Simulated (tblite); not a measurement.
## Run report: CHF₃, geometry relaxation

System: CHF₃ (fluoroform).
Method: GFN2-xTB geometry optimisation, gas phase (tblite 0.8.0).

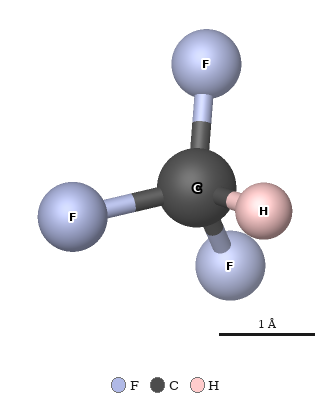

Fig. 1: The starting structure (ball-and-stick view, seen at a tilt). Bond lengths as drawn: C–F 1.35 to 1.39 Å and C–H 1.15 Å.

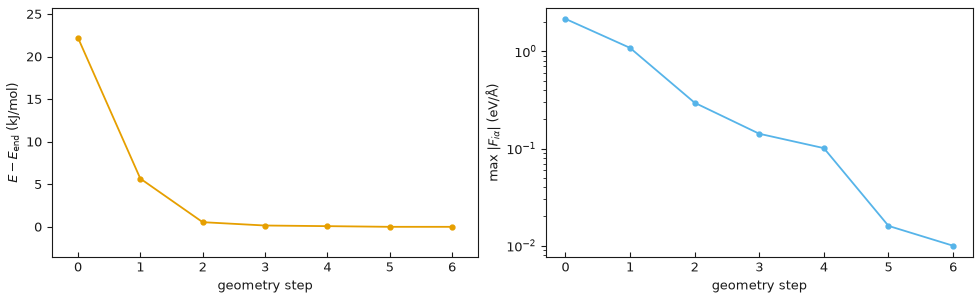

Fig. 2: Progress of the relaxation, step by step (steps are counted from 0).

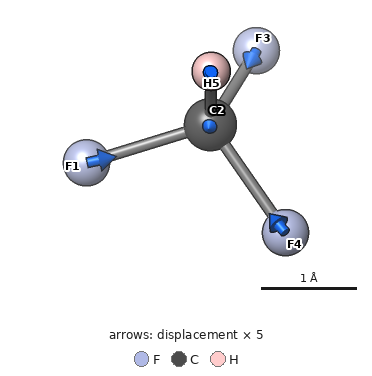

Fig. 3: The starting structure with the displacements as blue arrows, magnified 5 times (ball-and-stick view, seen at a tilt). The two geometries are laid on each other by the best rigid fit. The largest move after the best rigid fit is that of F1, 0.067 Å. Largest moves by element: F 0.067 Å, C 0.028 Å, H 0.028 Å. Among the contacts that change: C2–F4 1.392 → 1.328 Å, C2–H5 1.148 → 1.104 Å, C2–F3 1.353 → 1.328 Å. Among the angles that change: F4–C2–H5 107.4° → 110.4°, F1–C2–F3 110.7° → 108.3°. After 6 geometry steps the energy has fallen by 22.2 kJ/mol. Largest force component: 2.2 eV/Å at the start, 0.01 eV/Å at the end. (Atoms are counted from 1 in the order of the input.)

The input and output of the run follow.

Input:
```
{"job": {"kind": "relax", "xc": "GFN2-xTB", "basis": "xTB"}, "charge": 0, "multiplicity": 1}
F      1.159900    -0.634700    -0.388100
C     -0.011900    -0.010300     0.035300
F     -1.096900    -0.727300    -0.336600
F     -0.060200     1.264700    -0.521300
H      0.026200     0.113400     1.176300
```

The first line tells a small driver script what to run in tblite; the rest is the geometry in Å.

Launch command:
```bash
OMP_NUM_THREADS=1 python <driver script> task.json out
```

The program's output:
```
step      E/eV     max force
  0    -458.17952    2.343
  1    -458.35097    1.198
  2    -458.40403    0.400
  3    -458.40809    0.148
  4    -458.40887    0.106
  5    -458.40969    0.022
  6    -458.40970    0.010
```

Trajectory as extended XYZ (Å, eV, eV/Å), 7 frames, from step=0 to step=6:
```
5
Properties=species:S:1:pos:R:3:forces:R:3 step=0 energy=-458.17952
F     1.1599   -0.6347   -0.3881   -2.0720   0.9940   0.4550
C    -0.0119   -0.0103    0.0353    0.6860   0.5220   0.0010
F    -1.0969   -0.7273   -0.3366    1.4250   0.8860   0.1870
F    -0.0602    1.2647   -0.5213    0.0280  -2.1610   0.5870
H     0.0262    0.1134    1.1763   -0.0670  -0.2400  -1.2310
5
Properties=species:S:1:pos:R:3:forces:R:3 step=1 energy=-458.35097
F     1.1303   -0.6205   -0.3816   -1.0740   0.5100   0.1490
C    -0.0021   -0.0029    0.0353    0.3120   0.2690   0.3370
F    -1.0765   -0.7147   -0.3339    0.7750   0.4690   0.0260
F    -0.0598    1.2338   -0.5129    0.0200  -1.0860   0.1750
H     0.0253    0.1099    1.1587   -0.0340  -0.1620  -0.6870
5
Properties=species:S:1:pos:R:3:forces:R:3 step=2 energy=-458.40403
F     1.0977   -0.6050   -0.3770    0.2440  -0.1510  -0.1800
C     0.0075    0.0053    0.0452   -0.2150  -0.0860   0.2580
F    -1.0530   -0.7004   -0.3330   -0.0110  -0.0240  -0.0790
F    -0.0592    1.2008   -0.5075   -0.0160   0.2960  -0.2680
H     0.0243    0.1051    1.1379   -0.0010  -0.0350   0.2690
5
Properties=species:S:1:pos:R:3:forces:R:3 step=3 energy=-458.40809
F     1.1031   -0.6080   -0.3794   -0.0610   0.0140  -0.0540
C     0.0042    0.0037    0.0473   -0.0040   0.0290   0.0540
F    -1.0550   -0.7018   -0.3340    0.0730   0.0350  -0.0430
F    -0.0594    1.2068   -0.5110   -0.0040  -0.0380  -0.1000
H     0.0243    0.1050    1.1426   -0.0040  -0.0400   0.1420
5
Properties=species:S:1:pos:R:3:forces:R:3 step=4 energy=-458.40887
F     1.1022   -0.6078   -0.3804   -0.0560   0.0190  -0.0310
C     0.0039    0.0041    0.0486    0.0210   0.0380   0.0290
F    -1.0537   -0.7012   -0.3347    0.0400   0.0200  -0.0330
F    -0.0595    1.2063   -0.5128   -0.0020  -0.0450  -0.0650
H     0.0243    0.1043    1.1451   -0.0030  -0.0320   0.1010
5
Properties=species:S:1:pos:R:3:forces:R:3 step=5 energy=-458.40969
F     1.0995   -0.6071   -0.3827   -0.0030   0.0110   0.0060
C     0.0042    0.0058    0.0514    0.0160   0.0130  -0.0080
F    -1.0509   -0.6998   -0.3367   -0.0130   0.0000   0.0020
F    -0.0597    1.2044   -0.5171    0.0010  -0.0120  -0.0050
H     0.0241    0.1024    1.1507   -0.0010  -0.0120   0.0040
5
Properties=species:S:1:pos:R:3:forces:R:3 step=6 energy=-458.40970
F     1.0994   -0.6069   -0.3827    0.0040   0.0070   0.0040
C     0.0044    0.0060    0.0514    0.0030   0.0030  -0.0020
F    -1.0510   -0.6998   -0.3367   -0.0070   0.0030   0.0050
F    -0.0597    1.2042   -0.5173    0.0010  -0.0030  -0.0050
H     0.0240    0.1022    1.1509   -0.0010  -0.0100  -0.0010
```

Key numbers:

| quantity | value |
| --- | --- |
| outcome | converged |
| total energy | −458.4097 eV |
| hardware | 1 CPU thread, shared host |
| peak memory | 0.19 GiB |

The GFN2-xTB geometry optimisation behind this (5 atoms in its input) took 0.02 s of wall time on one thread of Arm Neoverse V1. The machine was shared with other jobs.
